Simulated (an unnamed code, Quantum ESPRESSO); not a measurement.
# Complex bands of MgF2, fluorite type, lattice constant set to 4.905 Å, part 4 of 4

How good a tunnel barrier is MgF2, fluorite type, lattice constant set to 4.905 Å?

Quantum ESPRESSO 7.5; plane-wave DFT, LDA, PseudoDojo norm-conserving pseudopotentials; cross-check by the unnamed code with PAW datasets.

So far. Step 2 (Ground state): The run needed 7 iterations to bring the estimated error under 1e-09 Ry.

The structure was built from a prototype and need not be the compound's stable phase.

## Step 5: Cross-check with the unnamed code (continued)

Level of this step: plane-wave DFT, LDA, unnamed-code PAW (unnamed code).

K across = (0, 0) in the cell's reciprocal vectors; values within 0.0025 1/Å of each other count once, columns are sorted by size at each energy, a dash where no further value was kept. Table of Im kz of the slowest decaying states by energy, zero at the highest filled level of the SCF mesh:

```
energy (eV)  decay 1 (Å⁻¹)  decay 2 (Å⁻¹)  decay 3 (Å⁻¹)
      -2.10          0.659           1.27              -
      -1.50          0.807           1.05              -
      -0.60          0.106          0.935              -
       0.00         0.0164          0.266          0.733
       0.60          0.336          0.344           1.02
       1.50          0.411          0.499           1.05
       2.10          0.435          0.569           1.07
       2.70          0.446          0.622           1.07
       3.60          0.438          0.682           1.07
       4.20          0.416          0.713           1.07
       5.10          0.345          0.748           1.06
       5.70          0.253          0.765           1.04
       6.30          0.779           1.03           1.11
       7.20          0.793          0.997           1.01
       7.80          0.798          0.930          0.972
       8.40          0.801          0.846          0.945
       9.30          0.697          0.800          0.897
       9.90          0.572          0.796          0.860
```

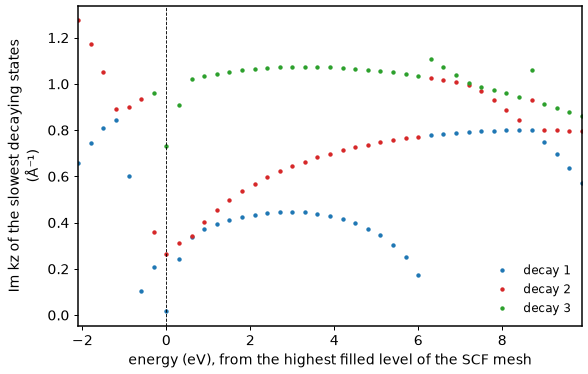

Im kz of the slowest decaying states, plotted against energy.

K across = (0, 0) in the cell's reciprocal vectors. The Re kz of states that move upwards by energy, zero at the highest filled level of the SCF mesh:

```
energy (eV)  channel 1 (Å⁻¹)  channel 2 (Å⁻¹)  channel 3 (Å⁻¹)
      -2.10           -0.452            0.455                -
      -0.90           -0.465           -0.154                -
       0.00                -                -                -
       0.90                -                -                -
       2.10                -                -                -
       3.00                -                -                -
       3.90                -                -                -
       5.10                -                -                -
       6.00                -                -                -
       6.90            0.306                -                -
       8.10            0.564                -                -
       9.00           -0.553                -                -
```

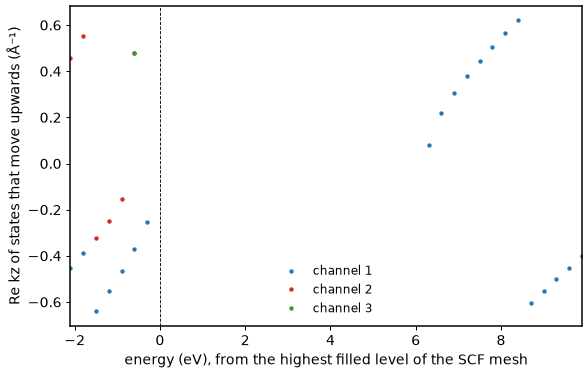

Re kz of states that move upwards against energy.

K across = (1/2, 0) in the cell's reciprocal vectors; values within 0.0025 1/Å of each other count once, columns are sorted by size at each energy, a dash where no further value was kept. Table of Im kz of the slowest decaying states by energy, zero at the highest filled level of the SCF mesh:

```
energy (eV)  decay 1 (Å⁻¹)  decay 2 (Å⁻¹)  decay 3 (Å⁻¹)
      -2.10              -              -              -
      -1.20          0.630          0.636              -
      -0.30          0.106          0.835          0.906
       0.00          0.242          0.877          0.959
       0.60          0.375          0.941           1.04
       1.50          0.490           1.01           1.11
       2.40          0.561           1.05           1.16
       3.30          0.608           1.07           1.18
       4.50          0.644           1.09           1.20
       5.40          0.654           1.09           1.20
       6.30          0.650           1.09           1.20
       7.20          0.627           1.08           1.18
       8.10          0.579           1.06           1.16
       9.00          0.482           1.04           1.14
       9.90          0.237           1.02           1.11
```

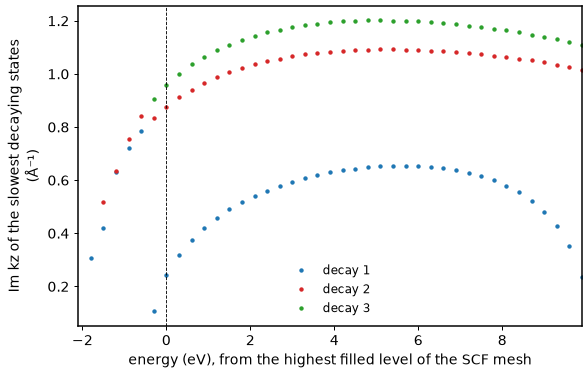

Im kz of the slowest decaying states against energy.

K across = (1/2, 1/2) in the cell's reciprocal vectors; values within 0.0025 1/Å of each other count once, columns are sorted by size at each energy, a dash where no further value was kept. Table of Im kz of the slowest decaying states by energy, zero at the highest filled level of the SCF mesh:

```
energy (eV)  decay 1 (Å⁻¹)  decay 2 (Å⁻¹)  decay 3 (Å⁻¹)
      -2.10          0.660           1.32              -
      -0.90          0.785          0.863              -
       0.00         0.0431          0.246          0.835
       0.90          0.427          0.863          0.968
       2.10          0.548          0.877           1.22
       3.00          0.603          0.874           1.32
       3.90          0.639          0.860           1.39
       5.10          0.666          0.828           1.44
       6.00          0.671          0.793           1.46
       6.90          0.665          0.748           1.48
       8.10          0.638          0.666           1.48
       9.00          0.582          0.600           1.48
```

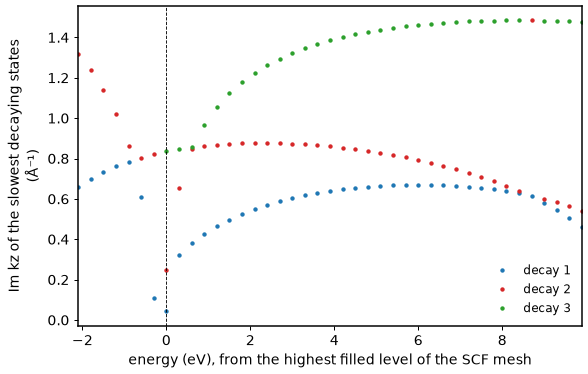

Im kz of the slowest decaying states against energy.

K across = (1/4, 0) in the cell's reciprocal vectors; values within 0.0025 1/Å of each other count once, columns are sorted by size at each energy, a dash where no further value was kept. Table of Im kz of the slowest decaying states by energy, zero at the highest filled level of the SCF mesh:

```
energy (eV)  decay 1 (Å⁻¹)  decay 2 (Å⁻¹)  decay 3 (Å⁻¹)
      -2.10          0.537          0.548          0.749
      -1.20         0.0307          0.792          0.827
      -0.30          0.203          0.719          0.727
       0.00          0.146          0.277          0.827
       0.60          0.353          0.370          0.972
       1.50          0.453          0.500           1.02
       2.40          0.500          0.590           1.04
       3.30          0.522          0.652           1.05
       4.50          0.516          0.708           1.05
       5.40          0.481          0.734           1.04
       6.30          0.406          0.752           1.02
       7.20          0.242          0.760          0.991
       8.10          0.759          0.958           1.01
       9.00          0.745          0.918          0.960
       9.90          0.696          0.839          0.870
```

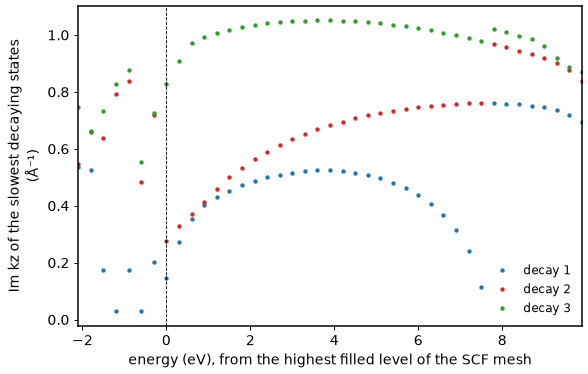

Im kz of the slowest decaying states, plotted against energy.

## Step 6: By hand

T falls as exp(−2κd). With κ = 0.447 1/Å, 10 Å of barrier pass exp(−2 × 0.447 × 10) = 1.3e-4 of that channel, interfaces aside.

## Step 7: Outcome

```yaml
gap_on_the_scf_mesh: 6.28 eV
smallest_kappa_at_mid_gap_among_the_four_k_points_at_the_zone_centre: 0.447 Å⁻¹
peak_of_the_smallest_kappa_in_the_stop_band_at_the_zone_centre: 0.448 Å⁻¹
peak_of_the_smallest_kappa_in_the_stop_band_at_1_over_4_0: 0.526 Å⁻¹
energy_of_the_peak_at_the_zone_centre_over_the_highest_filled_level: 3.00 eV
peak_at_the_zone_centre_by_dft: 0.447 Å⁻¹
```

**Reading.** With a gap of 6.28 eV on the mesh, the smallest κ at mid-gap among the four k points, at the zone centre is 0.447 Å⁻¹ (LDA, PseudoDojo norm-conserving). For a barrier with the Fermi level at mid-gap the slowest state found, at the zone centre, loses a factor of ten in probability every 2.6 Å or so. Stop bands away from the zone centre are mostly wider than the gap, so their peaks can lie above the conduction bottom. At the zone centre pwcond's peak is 0.448 and the unnamed code's 0.447 1/Å, 0 % apart. The cell is the a/√2 one, turned by 45°, with two primitive cells, so X along [001] folds onto kz = 0. A semilocal gap is too small, often by a third to a half and by more in narrow-gap crystals, so real barriers decay faster.

What the underlying runs cost (LDA, MgF2, 6 atoms, k-mesh 8×8×6), on shared hosts:

| program | run | cutoff | hardware | wall time |
| --- | --- | --- | --- | --- |
| unnamed code | SCF and transmission | 420 eV | 2 threads of Intel Xeon Platinum 8375C at 2.90GHz (Ice Lake) | 12 s |

[Logs are printed without paths, hosts, clocks, repeated set-up lines and the standing remarks that a program may print on its own settings, such as how far it seeks lower states.]

[Hosts, paths, dates, database ids (printed as entryN), source tags and the programs' standing remarks are cut or masked in the printed files.]

[Maps of the electrostatic potential energy from the unnamed code leave out the sawtooth potential of an applied field or a dipole correction, so their vacuum need not be flat; planar profiles and work functions include it.]
